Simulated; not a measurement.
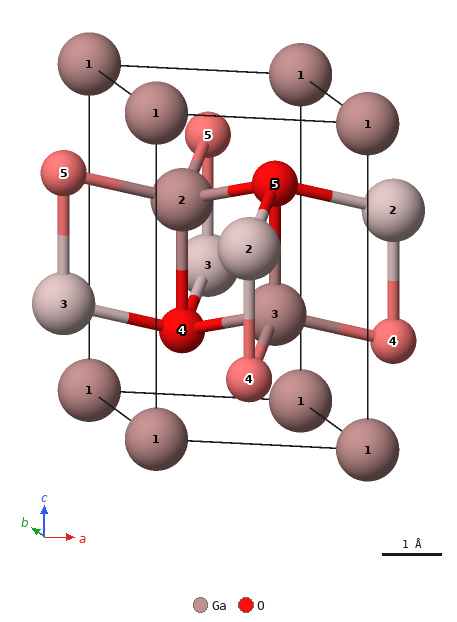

Figure 1. The structure (ball-and-stick view of the cell of the calculation, seen slightly off an axis; neighbours outside the cell are drawn fainter; atoms are numbered from 1 in the order of the input).

# Single-point calculation of Ga3O2

Ga3O2 (P-3m1, 5 atoms in the cell), computed with DFT PBE, scalar-relativistic, plane waves, PAW, spin-polarised.

The structure was built on a prototype by a generator; it need not be a known phase. It belongs to a series of runs on one base structure; here: anti-A-type sesquioxide type (P-3m1, No. 164). Figures and captions count atoms from 1; the log counts them from 0 in places.

**Input file**
```yaml
crystal:
  lattice:
    - [3.6646430208, 0.0, 0.0]
    - [-1.8323215104, 3.1736739518, 0.0]
    - [0.0, 0.0, 5.7015892683]
  atoms:
    - { symbol: Ga, position: [0.0, 0.0, 0.0] }
    - { symbol: Ga, position: [0.3333333333, 0.6666666667, 0.645] }
    - { symbol: Ga, position: [0.6666666667, 0.3333333333, 0.355] }
    - { symbol: O, position: [0.3333333333, 0.6666666667, 0.245], spin: 1.0 }
    - { symbol: O, position: [0.6666666667, 0.3333333333, 0.755], spin: 1.0 }
basis:
  ecutwfc: 420
kpoints:
  mp_grid: { grid: [6, 6, 4] }
hamiltonian:
  xc: pbe
scf:
  occupations: { method: gaussian, width: 0.1 }
  lower_state_search: "off"
output:
  forces: true
  stress: true
  eigenvalues: true
  populations: true
magnetization:
  spin_polarized: true
```

Launched with:
```bash
dft run input.yaml --threads 1 --pin off --max-ram 2560MiB --backend cpu --events-out ev --progress --plain --runs-dir out
```

**Log**
```
Engine: dft, aarch64-unknown-linux-gnu
Pseudopotentials: kind: paw
Pseudopotential: Ga, paw, valence charge 13, recommended cutoff 420 eV (normal), Ga.paw
Pseudopotential: O, paw, valence charge 6, recommended cutoff 420 eV (normal), O.paw
Functional definition: PBE
  parameter kappa = 0.804
  parameter beta = 0.06672455060314922
  exchange = pbe_x(kappa = kappa, mu = beta*pi^2/3)
  correlation = pbe_c(beta = beta)
Crystal: 5 atoms, lattice volume = 66.312 Å³
Basis set: ecut = 420 eV, 1279 PW (Γ), exchange–correlation on 50×50×80 points (8 copies of the dense FFT grid, shifted against one another)
Bands: 32, of which v1, the nominal top of the filled ones, is band 26 counted from 1 (25 counted from 0)
Symmetry: 12 space group operations
Space group: P-3m1 (ITA 164), of the structure as read, at distance tolerance 4.0e-5 Å
Magnetic group: BNS 164.85 (UNI 1315), of the structure as read, at distance tolerance 4.0e-5 Å
k-points: 24 of 144
Non-local potential: Ga, projectors of the file, l = 0: 2, l = 1: 2, l = 2: 3, l = 3: 1
Non-local potential: O, projectors of the file, l = 0: 2, l = 1: 2, l = 2: 1
PAW form: soft (Blöchl's): semilocal exchange-correlation on the pseudo side does not see the compensation charge
PAW one-centre angular grid: Ga, 590 points (default); XC on 64 Gauss nodes
PAW one-centre angular grid: O, 110 points (default); XC on 64 Gauss nodes
Initial density: superposition of atomic densities (chi_scale 0.1, normalization cell, long waves kept (reshape's long-wave potential 0.09 eV rms))
Starting moments: Σ|m| = 2 μB on 2 of 5 sites
Initial wavefunctions: pseudopotential atomic-orbital guess
Functional: x = pbe(κ = 0.804, μ = 0.2195149727645171), c = pbe(β = 0.06672455060314922)
SCF iter   1: F=—  HF=-12480.651079 eV  |F-HF|=—  |Δ(HF+E_count)|=         —  Δρ=7.20e-2 (↑7.20e-2 ↓2.80e-2)  dr2=4.25e0  dr2_m=6.61e-1  M=0.643 μB ∫|m|=0.798 μB  β_m=0.30  ethr=3.10e-3  ⟨swp⟩=5.2  Hψ=5446  notcnv=0
preconditioner: auto → Kerker (q_TF=auto, 2.611 Å⁻¹)  [metal: Δε(μ)=0.066 eV  Ē_g=16.508 eV  σ=0.100 eV  W_gap=0.34  n_scr=22 (ndim 8)  ℏωp=32.6 eV  f_vac=0.000  D(μ)=1.99/eV (n_scr^D=22)]
spin=Collinear: Kerker preconditioning applied to the charge; magnetization (m = ρ↑ − ρ↓) channel mixes plain (no charge-response kernel on spin).
SCF iter   2: F=—  HF=-12479.982297 eV  |F-HF|=—  |Δ(HF+E_count)|=   6.69e-1  Δρ=3.74e-2 (↑3.74e-2 ↓2.47e-2)  dr2=5.85e-1  dr2_m=4.31e-1  M=0.583 μB ∫|m|=0.698 μB  β_m=0.30  ethr=3.10e-3  ⟨swp⟩=2.6  Hψ=2982  notcnv=0  defer=71
SCF iter   3: F=—  HF=-12479.952442 eV  |F-HF|=—  |Δ(HF+E_count)|=   2.99e-2  Δρ=2.40e-2 (↑2.17e-2 ↓2.40e-2)  dr2=1.55e-1  dr2_m=2.72e-1  M=0.539 μB ∫|m|=0.628 μB  β_m=0.30  ethr=1.15e-3  ⟨swp⟩=2.0  Hψ=1842  notcnv=0  defer=71
SCF iter   4: F=—  HF=-12479.941134 eV  |F-HF|=—  |Δ(HF+E_count)|=   1.13e-2  Δρ=1.76e-2 (↑1.74e-2 ↓1.76e-2)  dr2=1.00e-2  dr2_m=1.81e-1  M=0.469 μB ∫|m|=0.544 μB  β_m=0.30  ethr=3.04e-4  ⟨swp⟩=2.3  Hψ=3035  notcnv=0  defer=71
SCF iter   5: F=—  HF=-12479.983533 eV  |F-HF|=—  |Δ(HF+E_count)|=   4.24e-2  Δρ=1.45e-2 (↑1.45e-2 ↓1.45e-2)  dr2=6.43e-3  dr2_m=1.25e-1  M=0.400 μB ∫|m|=0.465 μB  β_m=0.30  ethr=1.97e-5  ⟨swp⟩=2.0  Hψ=1778  notcnv=0  defer=71
SCF iter   6: F=—  HF=-12480.011624 eV  |F-HF|=—  |Δ(HF+E_count)|=   2.81e-2  Δρ=1.19e-2 (↑1.19e-2 ↓1.18e-2)  dr2=4.53e-4  dr2_m=8.51e-2  M=0.345 μB ∫|m|=0.400 μB  β_m=0.30  ethr=1.26e-5  ⟨swp⟩=2.0  Hψ=2662  notcnv=0  defer=71
SCF iter   7: F=—  HF=-12480.028677 eV  |F-HF|=—  |Δ(HF+E_count)|=   1.71e-2  Δρ=9.81e-3 (↑9.81e-3 ↓9.77e-3)  dr2=2.12e-4  dr2_m=5.82e-2  M=0.300 μB ∫|m|=0.347 μB  β_m=0.30  ethr=8.88e-7  ⟨swp⟩=2.0  Hψ=2777  notcnv=0  defer=71
SCF iter   8: F=—  HF=-12480.040695 eV  |F-HF|=—  |Δ(HF+E_count)|=   1.20e-2  Δρ=8.07e-3 (↑8.07e-3 ↓8.07e-3)  dr2=6.07e-5  dr2_m=3.96e-2  M=0.264 μB ∫|m|=0.304 μB  β_m=0.30  ethr=4.16e-7  ⟨swp⟩=2.2  Hψ=2791  notcnv=0  defer=71
Mixer restart at iter 8: flushing history
spin-set hold released at iteration 8 (site moments contracting): the magnetisation degrees of freedom join the quasi-Newton model from the next iteration; the mixer history was flushed
SCF iter   9: F=—  HF=-12480.048248 eV  |F-HF|=—  |Δ(HF+E_count)|=   7.55e-3  Δρ=6.66e-3 (↑6.66e-3 ↓6.66e-3)  dr2=7.01e-5  dr2_m=2.70e-2  M=0.235 μB ∫|m|=0.268 μB  β_m=0.45  ethr=1.19e-7  ⟨swp⟩=2.8  Hψ=2830  notcnv=0  defer=71
SCF iter  10: F=—  HF=-12480.062868 eV  |F-HF|=—  |Δ(HF+E_count)|=   1.46e-2  Δρ=2.27e-3 (↑2.27e-3 ↓2.18e-3)  dr2=3.02e-5  dr2_m=3.00e-3  M=0.122 μB ∫|m|=0.135 μB  β_m=0.69  ethr=1.19e-7  ⟨swp⟩=3.0  Hψ=3920  notcnv=0  defer=71
SCF iter  11: F=—  HF=-12480.065001 eV  |F-HF|=—  |Δ(HF+E_count)|=   2.13e-3  Δρ=4.85e-4 (↑4.55e-4 ↓4.85e-4)  dr2=1.97e-5  dr2_m=1.28e-4  M=0.048 μB ∫|m|=0.052 μB  β_m=0.84  ethr=5.92e-8  ⟨swp⟩=3.0  Hψ=3755  notcnv=0  defer=71
SCF iter  12: F=—  HF=-12480.065233 eV  |F-HF|=—  |Δ(HF+E_count)|=   2.32e-4  Δρ=2.93e-4 (↑2.93e-4 ↓1.91e-4)  dr2=2.92e-5  dr2_m=2.88e-5  M=0.026 μB ∫|m|=0.028 μB  β_m=0.83  ethr=3.86e-8  ⟨swp⟩=2.5  Hψ=2975  notcnv=0  defer=71
SCF iter  13: F=—  HF=-12480.065322 eV  |F-HF|=—  |Δ(HF+E_count)|=   8.87e-5  Δρ=9.59e-5 (↑9.59e-5 ↓5.22e-5)  dr2=6.30e-6  dr2_m=1.73e-6  M=0.005 μB ∫|m|=0.005 μB  β_m=0.85  ethr=3.86e-8  ⟨swp⟩=2.2  Hψ=2721  notcnv=0  defer=71
SCF iter  14: F=—  HF=-12480.065326 eV  |F-HF|=—  |Δ(HF+E_count)|=   4.10e-6  Δρ=4.59e-5 (↑4.00e-5 ↓4.59e-5)  dr2=2.52e-6  dr2_m=3.77e-7  M=0.004 μB ∫|m|=0.004 μB  β_m=0.77  ethr=1.24e-8  ⟨swp⟩=2.0  Hψ=2711  notcnv=0  defer=71
SCF iter  15: F=—  HF=-12480.065327 eV  |F-HF|=—  |Δ(HF+E_count)|=   7.05e-7  Δρ=2.20e-5 (↑2.20e-5 ↓1.69e-5)  dr2=8.53e-8  dr2_m=2.07e-7  M=0.003 μB ∫|m|=0.003 μB  β_m=0.88  ethr=1.96e-10  ⟨swp⟩=7.7  Hψ=7732  notcnv=0
iter 16 did not close the SCF: its close was put off for a magnetic moment that had not settled (scf_convergence_deferred on its scf_iter line)
SCF iter  16: F=-12480.065328 eV  HF=-12480.065328 eV  |F-HF|=3.46e-8  |Δ(HF+E_count)|=   9.11e-7  Δρ=7.29e-6 (↑7.29e-6 ↓5.75e-6)  dr2=5.99e-9  dr2_m=2.40e-8  M=0.001 μB ∫|m|=0.001 μB  β_m=0.94  ethr=1.67e-10  ⟨swp⟩=5.0  Hψ=5976  notcnv=0
iter 17 did not close the SCF: its close was put off for a magnetic moment that had not settled (scf_convergence_deferred on its scf_iter line)
SCF iter  17: F=-12480.065328 eV  HF=-12480.065328 eV  |F-HF|=7.46e-9  |Δ(HF+E_count)|=   1.04e-7  Δρ=1.87e-6 (↑1.87e-6 ↓1.85e-6)  dr2=3.39e-9  dr2_m=1.39e-9  M=0.000 μB ∫|m|=0.000 μB  β_m=0.75  ethr=1.17e-11  ⟨swp⟩=2.0  Hψ=5102  notcnv=0
SCF iter  18: F=-12480.065328 eV  HF=-12480.065328 eV  |F-HF|=2.24e-10  |Δ(HF+E_count)|=   3.04e-9  Δρ=2.73e-7 (↑2.44e-7 ↓2.73e-7)  dr2=3.69e-10  dr2_m=1.26e-11  M=0.000 μB ∫|m|=0.000 μB  ethr=6.64e-12  ⟨swp⟩=2.1  Hψ=4699  notcnv=0
WARN: the starting moments were not kept: the SCF closed with an absolute magnetisation of 1.8e-5 μB, where they sum to 2 μB in size (2 sites). That is at most 0.1 of that sum. Measured as dr2_m measures the in/out step, that magnetisation stands 4.5e-11 eV from none, at or under the dr2_threshold of 1.0e-7 eV: it is no larger than a step whose dr2_m would equal this threshold. The system may hold no moment; this SCF shows only that its start led to no more than that. To try another start: raise the starting moments (crystal.atoms[].spin, magnetization.per_species, magnetization.initial_magnetization, or on a non-collinear deck that types none of these the spinor_matrix: blocks that start its atoms; where the total moment is fixed, keep their sum and leave initial_magnetization as it is; typed ones take the place of any that the run laid by itself, positive ones on a crystal's lanthanoids without a Hubbard term where scf.initial_density.shell_occupations: [] is typed) or, if the notice of its spin-set hold's release reads "site moments contracting" or "site moments show no strong build", lengthen the hold (scf.mixing.spin_hold: { on: { confirm: 4 } }). Each may lead to a state that holds a moment. A second SCF, from the converged charge density, with the starting moments and any scf.initial_density.shell_occupations laid on it anew, would have followed, and was not run: the deck does not ask for one (magnetization.retry_lost_moments is false, the default). To let it run, set magnetization.retry_lost_moments: true and run the deck again, where that key's refused combinations let it; where memory then withholds it, that run's warning says so.
SCF 1 converged in 18 iterations: F = -12480.065328 eV  dr2 = 3.69e-10
  greatest PAW one-centre occupation: 0.996 electrons in one spin orbital (limit 2), on the Ga atom at site 0 (counted from 0), in its partial waves of l = 2
```

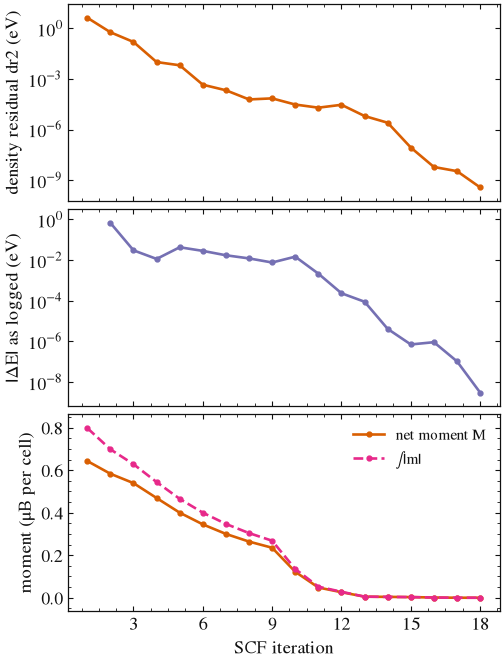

Figure 2. Convergence of the self-consistent field: density residual dr2, size of the energy change and magnetic moment against the SCF iteration. The residual falls almost steadily, with no more than small rises. The net moment goes from 0.6 to 0.0 μB per cell, and ∫|m| falls to zero.

```
SCF converged after 18 iterations
Magnetization: 0.0000 μB (25.5000 up, 25.5000 down)
Absolute magnetization: 0.0000 μB (∫|ρ↑−ρ↓|, with the PAW one-centre terms)
Spin contamination: 0.0000 ħ² per cell (⟨S²⟩ above its minimum at these occupations)
Per-site moments (μB) at R_I (Å): [(1.6211933880712738e-6, 1.0458185700214992), (1.0913647208848152e-6, 0.9102973521232842), (1.0913647207891007e-6, 0.9102973521232842), (2.9375176069523284e-6, 0.9102973521232842), (2.9375176069655997e-6, 0.9102973521232842)]
Free energy (F): -12480.065328 eV
Harris-Foulkes:  -12480.065328 eV  (|F-HF|=2.24e-10)
Internal energy: -12480.048250 eV  (E = F + TS)
E sigma→0 (E₀):  -12480.056789 eV
Entropy (-TS):   -0.017078 eV (-3.416 meV/atom)
Fermi energy:    10.889752 eV
--- Per-component energies (eV) ---
  E_band       = -75.740356
  E_kinetic    = 695.686084
  E_local      = -5827.193240  (includes V_loc(G=0)·N_el)
  E_nonlocal   = 1365.712335
  E_hartree    = 2671.700626
  E_xc         = -357.454092
  E_vxc        = -364.908951  (∫ρ·V_xc dr)
  E_paw        = -6272.032002  (= ΣΔE_a)
  E_vpaw       = -1288.442022  (= ΣTr[D̂ρ^β])
  E_aug_tail   = 0.004342  (compensation charges beyond the density's cutoff)
  E_ewald      = -4756.472303
  E_smearing   = -0.017078  (= −TS)
  E_closure    = -0.000000  (closes the sum)
  Σ components = -12480.065328   (vs F -12480.065328, Δ=0.00e0)
--- Forces (eV/Å), atoms counted from 1 ---
  atom   1  Ga     0.00000000    -0.00000000     0.00000000
  atom   2  Ga     0.00000000     0.00000000     1.07399519
  atom   3  Ga    -0.00000000    -0.00000000    -1.07399519
  atom   4  O      0.00000000     0.00000000    -0.04530235
  atom   5  O     -0.00000000    -0.00000000     0.04530235
  max |Σ_I F_I| component: 3.70e-17 eV/Å
--- Stress (GPa, compression-positive) ---
       12.742826       0.000000      -0.000000
        0.000000      12.742826      -0.000000
       -0.000000      -0.000000      17.234206
  P = ⅓ Tr σ = 14.2400 GPa (142.400 kbar)
--- Band table (eV; the first three rows and the last of 48) ---
  k-point 0 ↑: bands = ["-9.3239", "-8.8329", "-5.0533", "-5.0533", "-4.9752", "-4.9752", "-4.7843", "-4.7843", "-4.7618", "-4.7545", "-4.6609", "-4.6609", "-4.0840", "-4.0624", "-4.0624", "-4.0498", "-4.0498", "1.7936", "3.7886", "5.8450", "5.8450", "6.2597", "6.2597", "6.6023", "7.4406", "11.3800", "14.3378", "14.3378", "15.3011", "15.3011", "16.4138", "17.0022"]
  k-point 1 ↑: bands = ["-9.2525", "-8.9029", "-5.0468", "-5.0468", "-4.9801", "-4.9801", "-4.8170", "-4.7790", "-4.7790", "-4.7397", "-4.6735", "-4.6735", "-4.0794", "-4.0610", "-4.0610", "-4.0458", "-4.0458", "1.9381", "3.5380", "5.8624", "5.8624", "6.2548", "6.2548", "6.9625", "7.5748", "11.4203", "14.0263", "14.0263", "14.1588", "15.5601", "15.5601", "17.6400"]
  k-point 2 ↑: bands = ["-9.1010", "-9.0531", "-5.0398", "-5.0398", "-4.9846", "-4.9846", "-4.8578", "-4.7737", "-4.7737", "-4.7379", "-4.6863", "-4.6863", "-4.0755", "-4.0604", "-4.0604", "-4.0411", "-4.0411", "2.1163", "3.2763", "5.8811", "5.8811", "6.2493", "6.2493", "7.4447", "7.5922", "11.9680", "12.3608", "13.8111", "13.8111", "15.6909", "15.6909", "17.9991"]
  k-point 23 ↓: bands = ["-8.7870", "-8.7870", "-5.0212", "-4.9026", "-4.9026", "-4.8873", "-4.8064", "-4.8064", "-4.7875", "-4.7136", "-4.6197", "-4.6197", "-4.0796", "-4.0796", "-4.0474", "-3.9991", "-3.9991", "2.3967", "2.3967", "3.3135", "3.5851", "5.9723", "5.9723", "9.5164", "10.1556", "10.1556", "11.8805", "12.1301", "12.1301", "15.3307", "17.7739", "17.7739"]
--- Löwdin populations: 5 sites ---
  site symbol       q [e]    m [muB]
     0     Ga     12.6953     0.0000
     1     Ga     12.5264     0.0000
     2     Ga     12.5264     0.0000
     3      O      6.5606     0.0000
     4      O      6.5606     0.0000
  spilling = 0.002563 (of n_electrons = 51.000000)
```

**File populations.tsv**
```
# site	symbol	l	j	q_up	q_dn
# orbitals = lowdin
# n_electrons = 51.000000
# spilling = 0.002563
0	Ga	0_4S	-	0.747375	0.747373
0	Ga	1_4P	-	0.604646	0.604644
0	Ga	2_3D	-	4.995634	4.995634
1	Ga	0_4S	-	0.572804	0.572802
1	Ga	1_4P	-	0.697293	0.697290
1	Ga	2_3D	-	4.993088	4.993088
2	Ga	0_4S	-	0.572804	0.572802
2	Ga	1_4P	-	0.697293	0.697290
2	Ga	2_3D	-	4.993088	4.993088
3	O	0_2S	-	0.938870	0.938870
3	O	1_2P	-	2.341449	2.341447
4	O	0_2S	-	0.938870	0.938870
4	O	1_2P	-	2.341449	2.341447
```

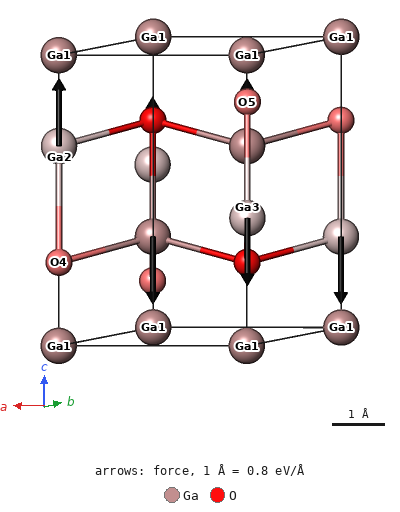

Figure 3. Forces on the atoms as black arrows (ball-and-stick view of the cell of the calculation, seen at an oblique angle; neighbours outside the cell are drawn fainter; atoms are numbered from 1 in the order of the input); the smallest are left out. The largest act on Ga2, Ga3 (1.07 eV/Å). The geometry is not a stationary point of this energy.

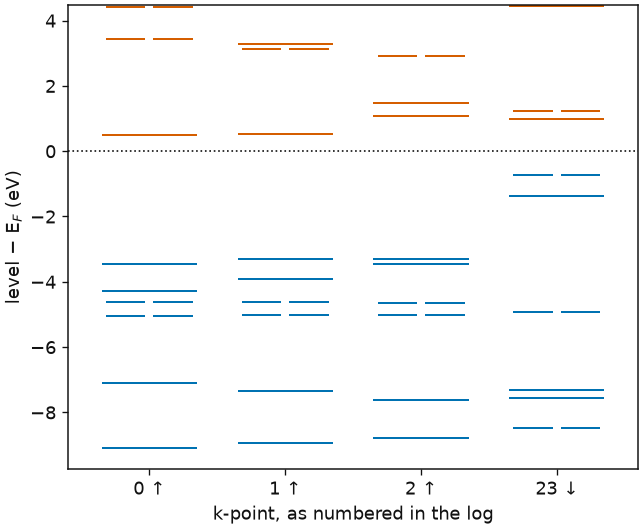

Figure 4. Kohn–Sham levels near the Fermi level (dotted) at the few k-points that the log prints; levels within 0.02 eV of each other stand side by side. The system is metallic on the full mesh.

**Results in brief**

```tsv
quantity	value
outcome	converged
space group (tolerance 0.01 Å)	P-3m1 (164)
electrons treated	51
free energy	−12480.0653 eV
Fermi energy	10.890 eV
gap on the k-point mesh	none (metallic)
net moment of the cell	0.00 μB
integrated absolute moment	0.00 μB
pressure	14.24 GPa
largest force (length of the vector)	1.074 eV/Å
hardware	1 thread of Arm Neoverse V1, 24 GiB of memory available, shared host
wall time	14 s
peak memory	0.36 GiB
```

**Notes**

The program warns: some starting moments were not kept. The cell is under a pressure of 14.2 GPa at this level, so it is not at its equilibrium volume.
